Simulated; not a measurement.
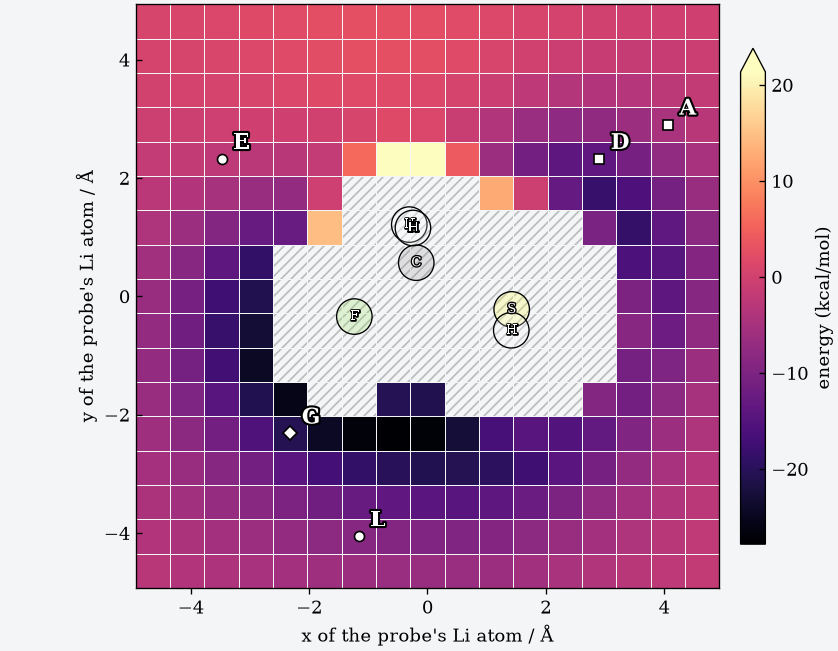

CH₃FS (SMILES FCS) with the probe Li+. The probe is moved over the molecule's main plane. The first coordinate is: x of the probe's Li atom; the second: y of the probe's Li atom. Nothing is relaxed (molecule and probe rigid). The scan uses a 17 × 17 grid. At 57 points there is no value (left out of the scan, as a rule where atoms come close). Points are written as (first, second). Energies are in kcal/mol, from molecule and probe far apart, each relaxed in its own basis (no counterpoise correction). Computed with an electronic-structure code, RKS r2SCAN-D4/def2-TZVP.

In the figure: one coloured cell a grid point, labelled circles for the molecule's atoms, projected on the plane, one colour for all values above the top of the scale, hatched blanks where no value was computed, lettered points.

Question: Rank the lettered points by energy, lowest first.

Answer: G (−20.5 kcal/mol), D (−13.6 kcal/mol), L (−8.9 kcal/mol), A (−4.7 kcal/mol), E (−2.3 kcal/mol).

Cost: the run behind this (7 atoms in its input) took 41 min (wall time) on one thread of Arm Neoverse N1. Launch command: `dft run input.yaml --threads 1 --pin off --max-ram 2560MiB --backend cpu --events-out ev --progress --plain --runs-dir out`. The host was shared with other jobs. The program was a development build.
